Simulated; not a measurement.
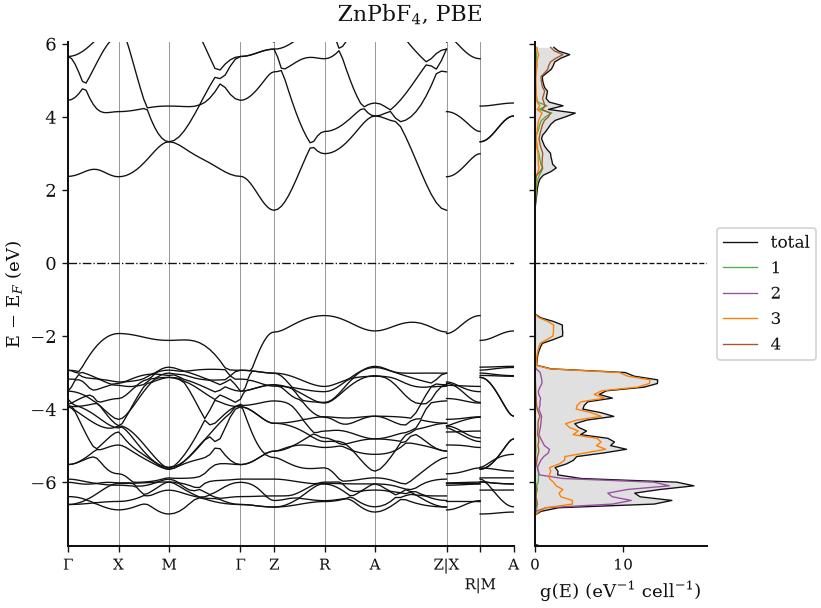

Band structure and density of states. Energies are counted from the Fermi level. The partial curves are projected on Löwdin-orthogonalised atomic shells.

Structure: ZnPbF₄, space group P4/mmm, 6 atoms in the cell.

DFT PBE, scalar-relativistic, plane waves, PAW, no spin polarisation, 6×6×4 k mesh.

> The numbered curves are projections. Which is which? The candidates: F 2p, Pb 6p, Zn 3d, Zn 4s.

1 is Zn 4s; 2 is Zn 3d; 3 is F 2p; 4 is Pb 6p.

> Read off the fundamental gap and say whether it is direct.

The material is gapped. The gap along this path is 2.88 eV and indirect, from the valence-band top at R to the conduction-band bottom at Z; the smallest direct gap is 3.33 eV, at Z.

The structure is an invented one, so it need not be a known or stable phase. Spin-orbit coupling is left out, which matters for Pb.

Cost: the PBE single point behind this (6 atoms in its input) took 49 s of wall time on one thread of Arm Neoverse V2, with a peak memory of 0.49 GiB. The host was shared, so the time is rough. The program was a development build.
